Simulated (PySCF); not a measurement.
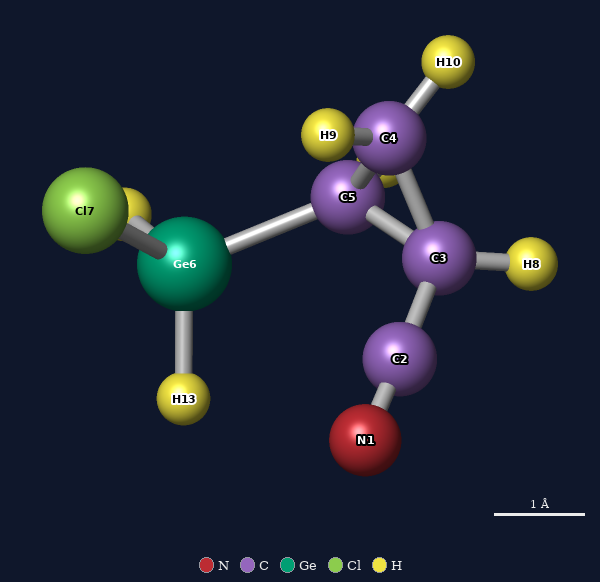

Figure 1. The structure as given in the input (ball-and-stick view, seen at a tilt; atoms are numbered from 1 in the order of the input). Sticks mark near contacts. Bond lengths as drawn: Cl–Ge 2.09 Å, C–C 1.42 to 1.52 Å, C–Ge 1.98 Å, C–H 1.08 Å, C–N 1.15 Å and Ge–H 1.51 Å.

# C4H6ClGeN: NMR shielding calculation

System: C4H6ClGeN.
Method: GIAO PBE0/pcSseg-1 NMR shielding, non-relativistic, gas phase (PySCF 2.14.0).

The geometry comes from this level: GFN2-xTB, NEB image 0 of 0 to 8. It belongs to a series of runs on one base structure; here: NEB image 0 of 0 to 8. Figures and captions count atoms from 1; the log counts them from 0 in places.

**The input**
```
{"job": {"kind": "nmr", "xc": "PBE0", "basis": "pcSseg-1", "pop": false}, "charge": 0, "multiplicity": 1}
N     -0.195900     2.502300    -1.171500
C     -0.667000     1.503900    -0.865900
C     -1.212100     0.251200    -0.481800
C     -1.094900    -0.152700     0.959800
C     -0.230900    -0.825000    -0.058000
Ge     1.713600    -0.456400    -0.135800
Cl     2.266700     0.655500     1.548800
H     -2.098800    -0.037000    -1.036100
H     -0.628200     0.553000     1.634200
H     -1.918200    -0.700400     1.395500
H     -0.515600    -1.834000    -0.332600
H      2.463400    -1.770700    -0.105800
H      2.113500     0.310700    -1.368600
```

The first line tells a small driver script what to run in PySCF; the rest is the geometry in Å.

Run on 1 CPU thread, shared host.

Launch command:
```bash
OMP_NUM_THREADS=1 python <driver script> task.json out
```

**Output**
```
coarse grid: 54408 points
cycle   1  E = -2746.9548501239  dE =  3.628e-01  |g| = 9.728e-01  |ddm| = 3.518e+00
cycle   2  E = -2746.8003917128  dE =  1.545e-01  |g| = 1.277e+00  |ddm| = 1.492e+00
cycle   3  E = -2747.0223361875  dE = -2.219e-01  |g| = 3.879e-01  |ddm| = 1.115e+00
cycle   4  E = -2747.0527128316  dE = -3.038e-02  |g| = 8.898e-02  |ddm| = 3.007e-01
cycle   5  E = -2747.0540670873  dE = -1.354e-03  |g| = 1.170e-02  |ddm| = 7.766e-02
cycle   6  E = -2747.0541022967  dE = -3.521e-05  |g| = 3.005e-03  |ddm| = 1.649e-02
cycle   7  E = -2747.0541042903  dE = -1.994e-06  |g| = 8.679e-04  |ddm| = 3.520e-03
final grid: 112840 points
cycle   8  E = -2747.0541142302  dE =  7.164e-08  |g| = 1.103e-03  |ddm| = 2.015e-03
cycle   9  E = -2747.0541138749  dE =  3.553e-07  |g| = 1.687e-03  |ddm| = 2.132e-03
cycle  10  E = -2747.0541144873  dE = -6.124e-07  |g| = 3.643e-04  |ddm| = 1.339e-03
cycle  11  E = -2747.0541145165  dE = -2.922e-08  |g| = 3.132e-05  |ddm| = 2.695e-04
cycle  12  E = -2747.0541145167  dE = -2.183e-10  |g| = 6.545e-06  |ddm| = 3.404e-05
```

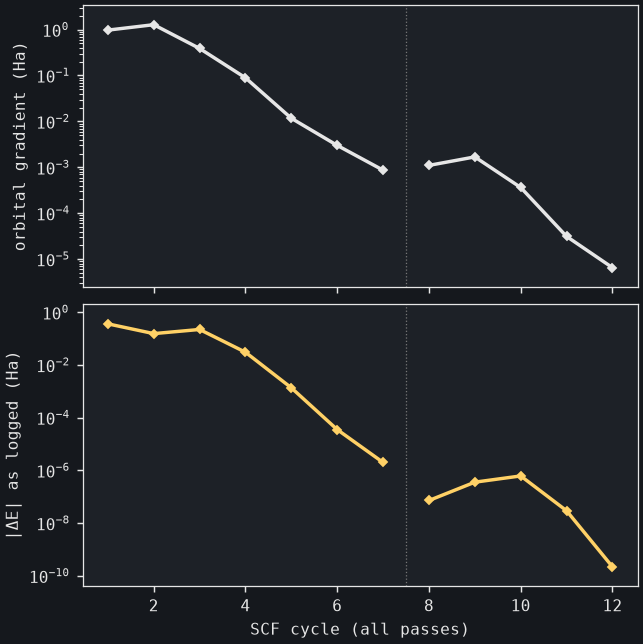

Figure 2. Convergence of the self-consistent field: orbital gradient and size of the energy change against the SCF cycle. The dotted line marks the change from a coarse to the final integration grid. The first 7 cycles use a coarse grid, the final grid takes over at cycle 8, and the field converges after 12 cycles in all.

```
converged SCF energy = -2747.0541145167

GIAO shielding tensors (ppm)
atom      isotropic    diamagn.    paramagn.     s11        s22        s33       span
  0 N      -29.915     340.094    -370.010   -210.312   -182.578    303.145    513.457
  1 C       61.487     260.672    -199.185    -54.452    -52.203    291.116    345.568
  2 C      184.455     254.462     -70.007    156.061    171.280    226.024     69.963
  3 C      173.741     250.955     -77.214    143.246    173.266    204.712     61.466
  4 C      175.031     253.969     -78.938    138.881    169.871    216.340     77.459
  5 Ge    1361.786    2753.997   -1392.211   1224.521   1337.757   1523.080    298.558
  6 Cl    1043.829    1148.903    -105.074    987.426   1042.247   1101.813    114.387
  7 H       30.183      29.482       0.701     22.486     26.651     41.411     18.925
  8 H       30.448      30.842      -0.394     24.004     29.959     37.381     13.377
  9 H       30.444      30.283       0.161     24.656     25.240     41.436     16.780
 10 H       30.973      31.868      -0.895     23.214     27.135     42.568     19.354
 11 H       26.324      27.568      -1.244     18.966     21.328     38.679     19.713
 12 H       26.184      28.478      -2.294     19.693     21.074     37.785     18.092
```

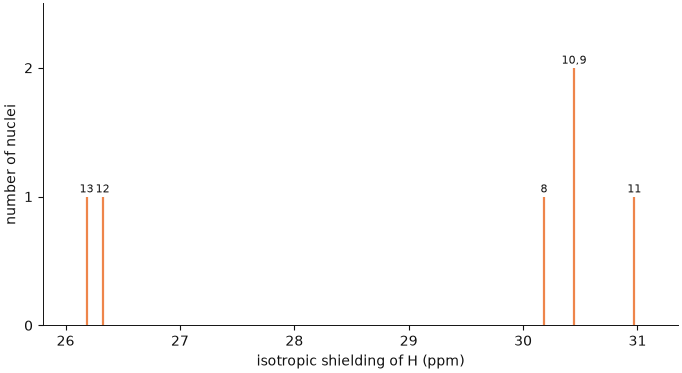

Figure 3. Isotropic shieldings of the hydrogen nuclei in this fixed geometry, labelled by atom number; shielding grows to the right, so chemical shift grows to the left. The least shielded is H13 (26.2 ppm), the most shielded H11 (31.0 ppm).

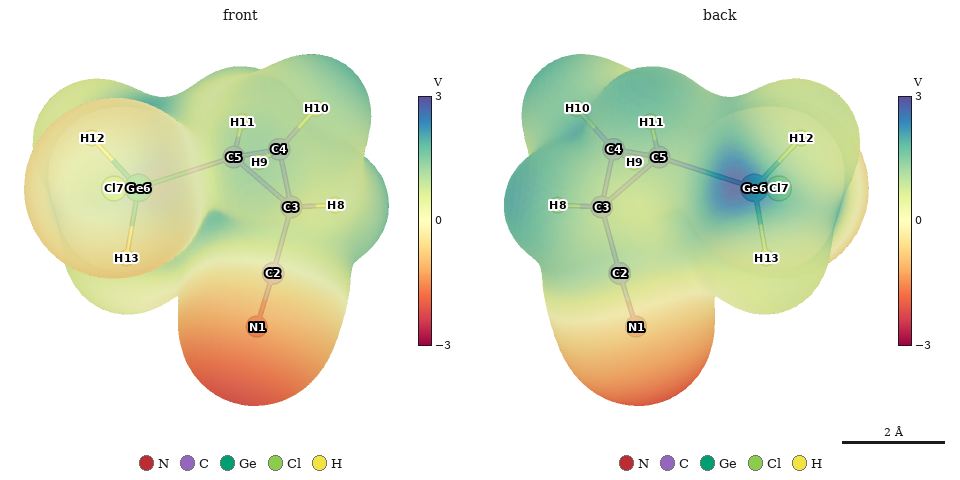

Figure 4. The electrostatic potential painted on the density surface at 0.004 e/bohr³, seen at a tilt and from behind; the colour scale runs from red (negative) to blue (positive). Its dipole moment is 4.83 D.

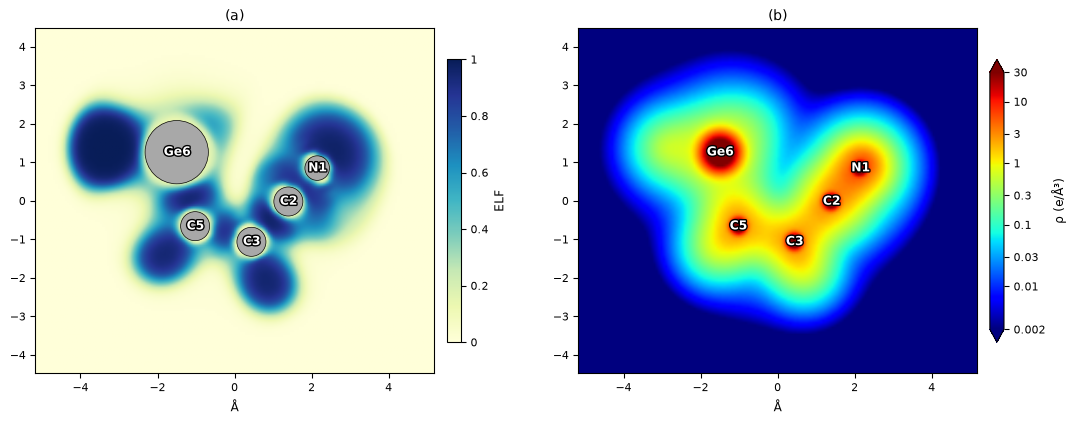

Figure 5. (a) ELF; (b) total electron density on the plane of atoms C2, C3 and C5. Grey discs, where drawn, cover atomic cores. Atoms in the plane: N, C and Ge. C–Ge (1.98 Å): ρ at the midpoint is about 0.85 e/Å³; the ELF peaks at about 0.95 in the valence shell of C, 0.7 Å from its nucleus, and is about 0.75 at the midpoint.

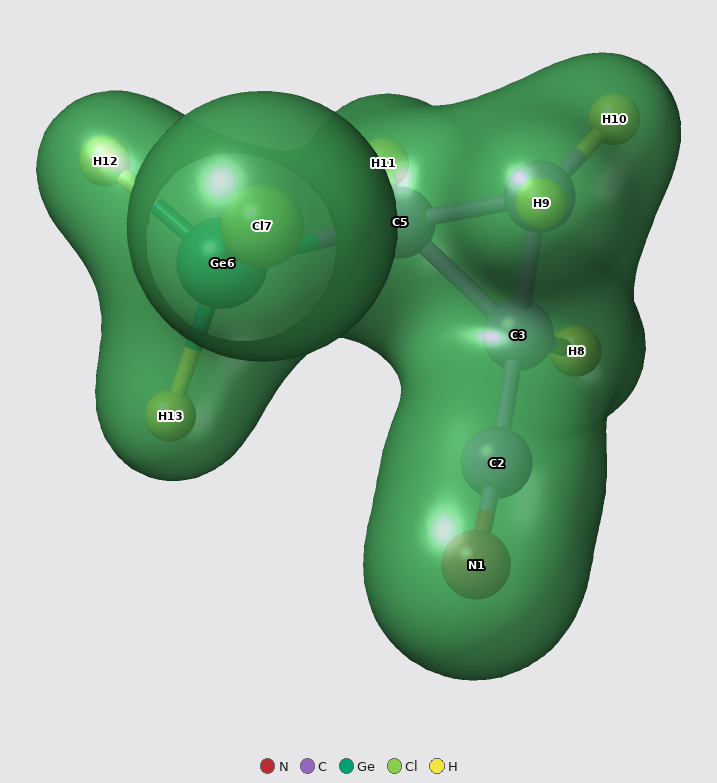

Figure 6. Isosurface of the electron density at 0.2 e/Å³ (green), seen at a tilt. At this value the surface is in one piece. On the grid the lowest density along these lines, outside the cores, is 3.3 e/Å³ (C–N, 1.15 Å), 1.9 e/Å³ (C–C, 1.42 Å), 0.83 e/Å³ (C–Ge, 1.98 Å) and 0.77 e/Å³ (Ge–Cl, 2.09 Å).

**Results in brief**

```csv
quantity,value
outcome,converged
total energy,−2747.054115 hartree
HOMO,−8.66 eV
LUMO,−0.10 eV
dipole moment,4.83 D
"isotropic shielding, N",−29.9 ppm
"isotropic shielding, C",61.5 to 184.5 ppm
"isotropic shielding, Ge",1361.8 ppm
"isotropic shielding, Cl",1043.8 ppm
"isotropic shielding, H",26.2 to 31.0 ppm
wall time,53 s
peak memory,0.77 GiB
```

**Notes**

Spin–orbit coupling is left out, which matters for the heavy atoms.

Hardware: one thread of AMD EPYC. The machine was shared with other jobs.
